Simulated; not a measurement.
# Offsets and T(E) for PbI2/CaI2, part 3 of 3

Aim: the band alignment of PbI2/CaI2 and what a thin layer of the second crystal passes. The lead is PbI2 1T layers and the layer set into it CaI2 1T layers, on a common net of side 4.49 Å (-2.0 % and +0.0 % against typed lattice constants near PBE's). Layer spacings come from each crystal relaxed along the normal on that net, and the joins take the mean spacing. The first steps treat the bulk crystals alone.

PBE+D3(BJ) DFT, plane waves, PAW files (the session's first sound run).

So far. Step 5 (Band edges, strain -0.0197, crystal PbI2 1T layers): The searched edges give 2.20 eV, as on the mesh. Step 6 (Transmission through the layer, stack PbI2 12 / CaI2 3 …): At the listed wavevectors the lead's channels close after +0.04 eV and open again at +2.28 eV (grid energies). At +2.48 eV, 0.2 eV over the upper of these grid energies, the mean transmission is 0.071, and at -0.16 eV it is 0.49. In the worse lead the potential repeats within 13 meV, which the program lets pass.

The structure was built from a prototype and need not be the compound's stable phase.

## Step 7: Transmission through the layer, stack PbI2 12 / CaI2 6, barrier thickness 13.64 Å

Level of this step: PBE DFT, plane waves, PAW files; ballistic transmission by layer matching, the first crystal as both leads.

System of this step: PbI2 (12) / CaI2 (6). The cell holds 18 atoms: 12 I, 4 Pb and 2 Ca. Cell: a = 4.490 Å, b = 4.490 Å, c = 41.951 Å, α = 90.0°, β = 90.0°, γ = 120.0°. Regions: 0: PbI2, 12 atoms (8 I and 4 Pb); 1: CaI2, 6 atoms (4 I and 2 Ca). The structure's axis is c.

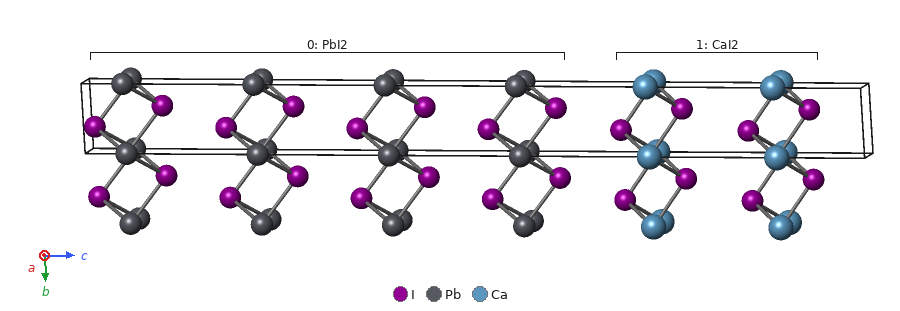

The cell of this step (iodine purple, lead dark grey, calcium blue). 1×2×1 cells are drawn. Some periodic images of atoms are drawn too.

A thicker layer on the same net, with the same lead.

input.yaml reads:

```yaml
crystal:
  lattice:
    - [4.49, 0.0, 0.0]
    - [-2.245, 3.888454063, 0.0]
    - [0.0, 0.0, 41.951390204]
  atoms:
    - { symbol: I, position: [0.3333333333, 0.6666666667, 0.0] }
    - { symbol: Pb, position: [0.0, 0.0, 0.0459448189] }
    - { symbol: I, position: [0.6666666667, 0.3333333333, 0.0918896378] }
    - { symbol: I, position: [0.3333333333, 0.6666666667, 0.168305679] }
    - { symbol: Pb, position: [0.0, 0.0, 0.2142504979] }
    - { symbol: I, position: [0.6666666667, 0.3333333333, 0.2601953168] }
    - { symbol: I, position: [0.3333333333, 0.6666666667, 0.336611358] }
    - { symbol: Pb, position: [0.0, 0.0, 0.3825561769] }
    - { symbol: I, position: [0.6666666667, 0.3333333333, 0.4285009958] }
    - { symbol: I, position: [0.3333333333, 0.6666666667, 0.504917037] }
    - { symbol: Pb, position: [0.0, 0.0, 0.5508618559] }
    - { symbol: I, position: [0.6666666667, 0.3333333333, 0.5968066748] }
    - { symbol: I, position: [0.3333333333, 0.6666666667, 0.6748844134] }
    - { symbol: Ca, position: [0.0, 0.0, 0.7167090164] }
    - { symbol: I, position: [0.6666666667, 0.3333333333, 0.7585336194] }
    - { symbol: I, position: [0.3333333333, 0.6666666667, 0.8382730554] }
    - { symbol: Ca, position: [0.0, 0.0, 0.8800976584] }
    - { symbol: I, position: [0.6666666667, 0.3333333333, 0.9219222614] }
kpoints:
  mp_grid: { grid: [6, 6, 1] }
scf:
  occupations: { method: fixed }
  max_iter: 120
hamiltonian:
  xc: pbe
output:
  eigenvalues: true
  dos: { projected: true, e_range: [-5, 7], de: 0.05 }
  transmission:
    leads: [[4, 7]]
    kpoints: [[0.0, 0.0]]
    e_range: [-1.5, 4.2]
    de: 0.07
  write_potential: true
  write_density: true
  volumetric_format: npy
  elf: true
checkpoint:
  write: b6.run
  compress: false
  write_wavefunctions: false
```

Launch:

```console
> dft run input.yaml --threads 4 --pin off --max-ram 8192MiB --backend cpu --events-out ev --progress --plain --runs-dir out
```

Numbers of over 12 decimals in the logs are rounded to 6 here.

The program printed:

```text
[...]
Crystal: 18 atoms, lattice volume = 732.436 Å³
Basis set: ecut = 420 eV, 14355 PW (Γ)
Bands: 168, of which v1, the nominal top of the filled ones, is band 140 counted from 1 (139 counted from 0)
Symmetry: 12 space group operations
[...]
k-points: 7 of 36
[...]
SCF iter   1: F=—  HF=-141431.814129 eV  |F-HF|=—  |Δ(HF+E_count)|=         —  Δρ=6.24e-4  dr2=9.66e-3  ethr=1.77e-3  ⟨swp⟩=5.1  Hψ=3952  notcnv=0  defer=170
[...]
SCF iter   9: F=-141431.811861 eV  HF=-141431.811861 eV  |F-HF|=1.51e-8  |Δ(HF+E_count)|=   2.68e-8  Δρ=1.44e-6  dr2=3.36e-8  ethr=3.57e-11  ⟨swp⟩=17.3  Hψ=7298  notcnv=0
SCF 1 converged in 9 iterations: F = -141431.811861 eV  dr2 = 3.36e-8
[...]
transmission: 10 of 59 steps passed
transmission: 14 of 59 steps passed
[...]
transmission: 59 of 59 steps passed
SCF converged after 9 iterations
Free energy (F): -141431.811861 eV
[...]
Internal energy: -141431.811861 eV  (E = F + TS)
E sigma→0 (E₀):  -141431.811861 eV
Fermi energy:    5.234399 eV
[...]
--- Band table (eV; the first three rows and the last of 7) ---
  k-point 0: bands = [... 136 lower, 4.5282, 4.9071, 5.0468, 5.2344, 7.5138, 7.5901, 7.6822, 7.7659, ... 24 higher]
  k-point 1: bands = [... 136 lower, 4.8560, 4.9317, 5.0225, 5.1114, 7.9338, 8.0326, 8.1653, 8.2798, ... 24 higher]
  k-point 2: bands = [... 136 lower, 4.4350, 4.5733, 4.7316, 4.8623, 7.9669, 8.0853, 8.2585, 8.4273, ... 24 higher]
  k-point 6: bands = [... 136 lower, 4.3922, 4.5789, 4.7846, 4.9422, 8.3609, 8.3609, 8.5854, 8.5854, ... 24 higher]
--- Transmission ---
  basis      : 151 plane waves across, 59 finite elements along
  points     : 1, as listed
[...]
channels       : 0.000000e0 a spin
[...]
slowest decay  : 0.2866 /Å at (0.0000, 0.0000)
  junction   : crystal 0 to crystal 0, 12.52 to 47.41 Å
    transmission   : 0.000000e0 a spin
[...]
```

It took 27 s on 4 threads of Arm Neoverse V2, shared host; peak memory 2.7 GiB; 1.8 min of CPU time.

This step gave:

```
free energy                      : -141431.8119 eV
Fermi energy                     : 5.234 eV
gap on the k-mesh                : 2.279 eV
potential step in the lower lead : 12.5 meV
```

One spin. The transmission, mean over the listed wavevectors by energy, zero at the highest filled level on the SCF mesh:

| energy (eV) | transmission, mean over the listed wavevectors |
| --- | --- |
| -1.500 | 0.903 |
| -1.010 | 0.0252 |
| -0.800 | 2.26 |
| -0.520 | 0.854 |
| -0.030 | 0.0296 |
| 0.530 | 0 |
| 1.020 | 0 |
| 1.510 | 0 |
| 2.000 | 0 |
| 2.490 | 0.00233 |
| 2.980 | 0 |
| 3.470 | 0 |
| 4.030 | 0 |

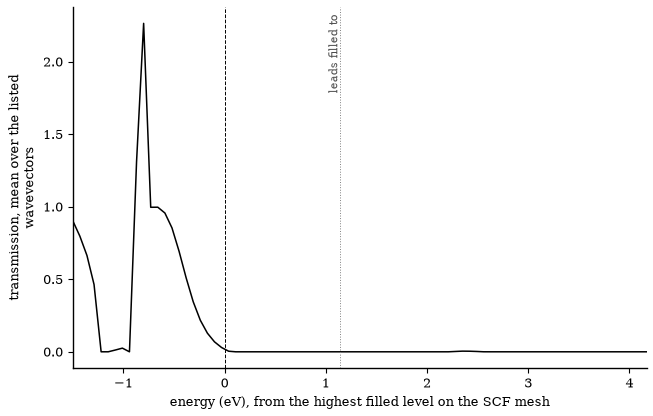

Transmission, mean over the listed wavevectors, plotted against energy.

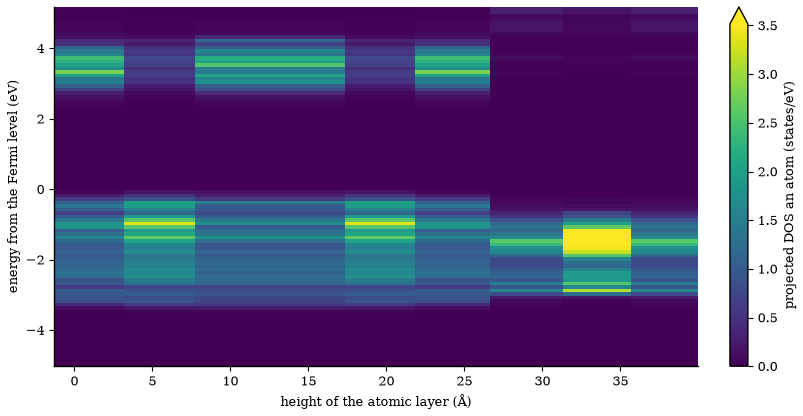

Projected DOS an atom over height of the atomic layer and energy from the Fermi level. Layers: I Pb I I Pb I I Pb I I Pb I I Ca I I Ca I; projections on atoms miss part of the total, and the computed bands can run out at the top of the range; a column is the mean of 2 neighbouring layers, the last of those left over.

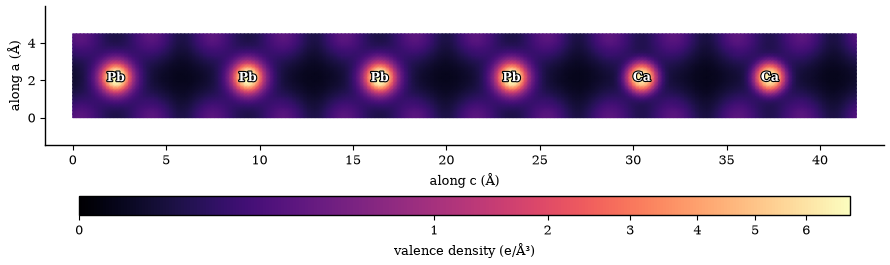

Valence density in the ca plane at fractional y = 0.000, with atoms of Pb and Ca within 0.2 Å of it. It is the smooth field of the valence electrons, not physical close to the nuclei. The map starts off the cell's origin, so that atoms lie inside it. The colour scale is stretched toward low values.

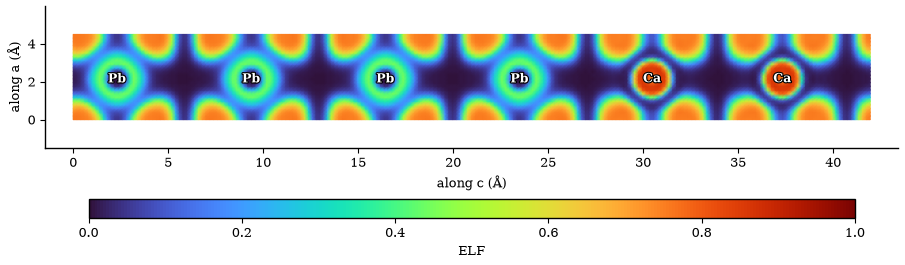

ELF in the ca plane at fractional y = 0.000, with atoms of Pb and Ca within 0.2 Å of it. It is the smooth field of the valence electrons, not physical close to the nuclei. The map starts off the cell's origin, so that atoms lie inside it.

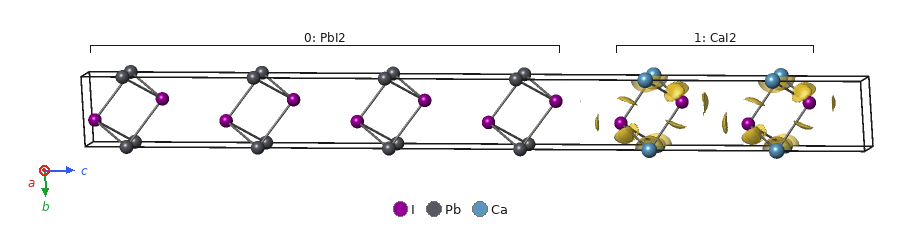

Surface of ELF = 0.79.

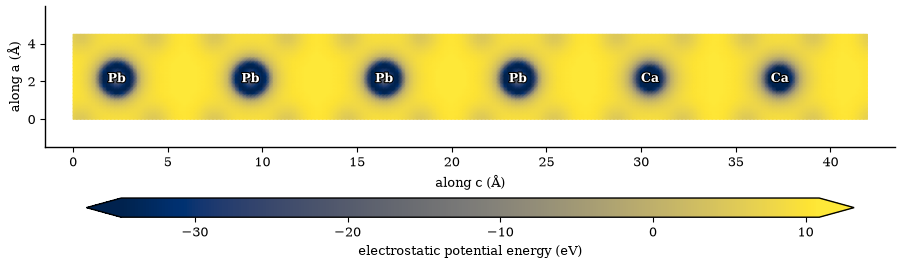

Electrostatic potential energy in the ca plane at fractional y = 0.000, with atoms of Pb and Ca within 0.2 Å of it. With pseudopotentials it is smooth inside the atoms' cores, unlike the true potential. The map starts off the cell's origin, so that atoms lie inside it.

At the listed wavevectors the lead's channels close after +0.04 eV and open again at +2.28 eV (grid energies). At +2.48 eV, 0.2 eV over the upper of these grid energies, the mean transmission is 0.0026, and at -0.16 eV it is 0.12. In the worse lead the potential repeats within 12 meV, which the program lets pass.

## Step 8: Band offsets

This step: Band offsets by the line-up of averaged potentials, PBE DFT, plane waves, PAW files.

The middles of both crystals in the thickest stack are taken as bulk-like. The averaged potential there ties each bulk run's band edges to one scale.

align.yaml reads:

```yaml
offset:
  left: { bulk: { run: PbI2.run }, window: [7.672, 17.11], period: 7.0607 }
  right: { bulk: { run: CaI2.run }, window: [29.991, 36.845], period: 6.8544 }
  interface: { run: b6.run, axis: 3 }
```

Launch:

```console
> dft align-bands align.yaml -- --threads 4 --pin off
```

The program printed:

```text
valence offset -0.433 eV, conduction offset +0.771 eV (right less left)
  left: levels by pbe on the potential of pbe; from 7.67 to 17.11 Å its average varies by 0.0000 eV and climbs by +0.0000; the bulk's density to 0.00 %
  right: levels by pbe on the potential of pbe; from 29.99 to 36.84 Å its average varies by 0.0045 eV and climbs by +0.0013; the bulk's density to 0.00 %
  line-up +0.1495 eV
```

The job ended after 0.07 s (4 threads).

This step gave:

```yaml
valence_band_offset: -0.4327 eV
conduction_band_offset: 0.7711 eV
line_up_of_the_mean_potentials: 0.1495 eV
climb_of_the_potential_across_the_left_window: 1.73e-6 eV
climb_of_the_potential_across_the_right_window: 0.001321 eV
```

The valence offset is -0.43 eV. Inside the windows the averaged potential varies by 0.0045 eV at most, within the program's limit of 0.03 eV. By hand: the valence edge lies -0.021 eV from the mean potential in the first crystal and -0.604 eV in the second, and the means differ by +0.150 eV across the join, so the offset is (-0.604) − (-0.021) + (+0.150) = -0.433 eV.

## Step 9: The alignment as a diagram

This step: Band alignment, PBE DFT, plane waves, PAW files.

No new run: the edges on one scale.

The band alignment (eV, zero at the valence edge of the left side):

|  | conduction bottom | valence top |
| --- | --- | --- |
| PbI2 (PBE) | 2.20 | 0.00 |
| CaI2 (PBE) | 2.97 | -0.43 |

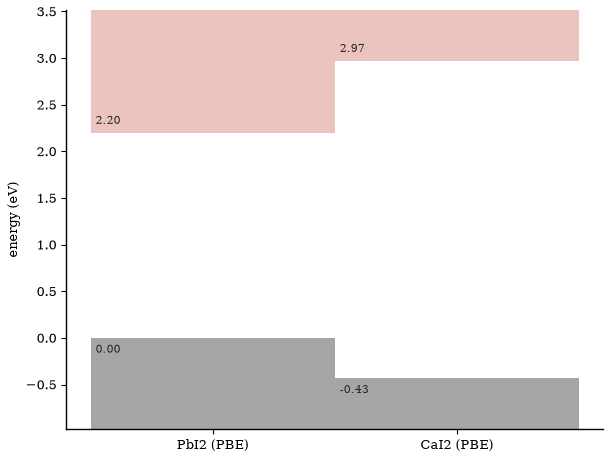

Band alignment. Shaded: valence and conduction bands.

## Step 10: A repeat with changed settings

This step: PBE DFT, plane waves, PAW files; ballistic transmission by layer matching, the first crystal as both leads; changed: output.transmission.kpoints = null, output.transmission.kmesh = [8, 8, 1].

System of this step: PbI2 (12) / CaI2 (3). The cell holds 15 atoms: 10 I, 4 Pb and 1 Ca. Its edges and angles: a = 4.490 Å, b = 4.490 Å, c = 35.097 Å, α = 90.0°, β = 90.0°, γ = 120.0°. Regions: 0: PbI2, 12 atoms (8 I and 4 Pb); 1: CaI2, 3 atoms (2 I and 1 Ca). The structure's axis is c.

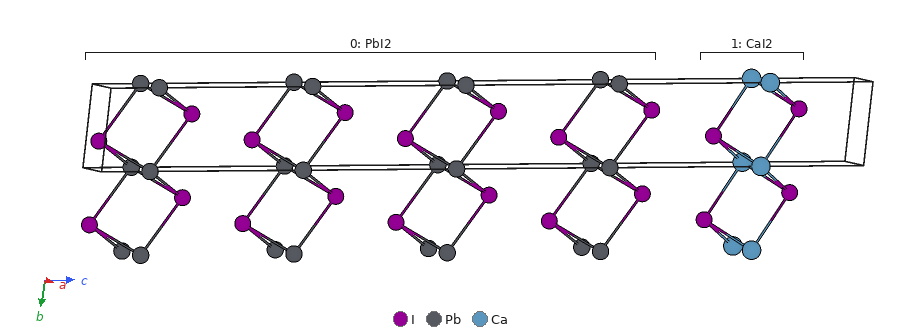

The cell of this step (iodine purple, lead dark grey, calcium blue). 1×2×1 cells are drawn. Some periodic images of atoms are drawn too.

This run repeats an earlier one, its twin (the barrier run, PbI2 12 / CaI2 3), with two settings changed (output.transmission.kpoints, output.transmission.kmesh; files written aside). The setting was drawn as a possible misstep, on purpose. Where the input is shown as a difference, that is against the step before, not the twin.

input.yaml reads:

```yaml
crystal:
  lattice:
    - [4.49, 0.0, 0.0]
    - [-2.245, 3.888454063, 0.0]
    - [0.0, 0.0, 35.0970095278]
  atoms:
    - { symbol: I, position: [0.3333333333, 0.6666666667, 0.0] }
    - { symbol: Pb, position: [0.0, 0.0, 0.0549177566] }
    - { symbol: I, position: [0.6666666667, 0.3333333333, 0.1098355132] }
    - { symbol: I, position: [0.3333333333, 0.6666666667, 0.201175465] }
    - { symbol: Pb, position: [0.0, 0.0, 0.2560932216] }
    - { symbol: I, position: [0.6666666667, 0.3333333333, 0.3110109782] }
    - { symbol: I, position: [0.3333333333, 0.6666666667, 0.4023509301] }
    - { symbol: Pb, position: [0.0, 0.0, 0.4572686867] }
    - { symbol: I, position: [0.6666666667, 0.3333333333, 0.5121864432] }
    - { symbol: I, position: [0.3333333333, 0.6666666667, 0.6035263951] }
    - { symbol: Pb, position: [0.0, 0.0, 0.6584441517] }
    - { symbol: I, position: [0.6666666667, 0.3333333333, 0.7133619083] }
    - { symbol: I, position: [0.3333333333, 0.6666666667, 0.806688084] }
    - { symbol: Ca, position: [0.0, 0.0, 0.8566809541] }
    - { symbol: I, position: [0.6666666667, 0.3333333333, 0.9066738243] }
kpoints:
  mp_grid: { grid: [6, 6, 1] }
scf:
  occupations: { method: fixed }
  max_iter: 120
hamiltonian:
  xc: pbe
output:
  eigenvalues: true
  transmission: { leads: [[4, 7]], e_range: [-1.5, 4.2], de: 0.07, kmesh: [8, 8, 1] }
  write_potential: true
  write_density: true
  volumetric_format: npy
```

Launch:

```console
> dft run input.yaml --threads 4 --pin off --max-ram 8192MiB --backend cpu --events-out ev --progress --plain --runs-dir out
```

The program printed:

```text
Error: YAML parse error: error: line 31 column 68: invalid length 3, expected a tuple of size 2
  --> <input>:31:66
   |
29 | …put:
30 | …igenvalues: true
31 | …ransmission: { leads: [[4, 7]], e_range: [-1.5, 4.2], de: 0.07, kmesh: [8, 8, 1] }
   |                                                                  ^ invalid length 3, expected a tuple of size 2
32 | …rite_potential: true
33 | …rite_density: true
   |
```

Elapsed: 0.02 s, on 4 threads; peak memory 0.022 GiB.

The input was rejected at the start.

The program's message: “Error: YAML parse error: error: line 31 column 68: invalid length 3, expected a tuple of size 2”

The change that led to it: output.transmission.kpoints = null and output.transmission.kmesh = [8, 8, 1].

## Step 11: Summary of results

* valence-band offset (barrier less lead): -0.433 eV
* conduction-band offset (barrier less lead): 0.771 eV

In words: On joins as laid the valence offset is -0.43 eV and the conduction offset +0.77 eV. The second crystal's gap straddles the lead's (type I), so it is a barrier for electrons and for holes. The offsets join the lowest edges, whatever their valley, so carriers of one wavevector can meet a higher barrier. A semilocal functional narrows gaps, and that error enters the offsets. The transmission is the mean over the listed wavevectors alone, without spin-orbit coupling.

[Logs are printed without paths, hosts, clocks, repeated set-up lines and the standing remarks that a program may print on its own settings, such as how far it seeks lower states.]

[Hosts, paths, dates, database ids (printed as entryN), source tags and the programs' standing remarks are cut or masked in the printed files.]
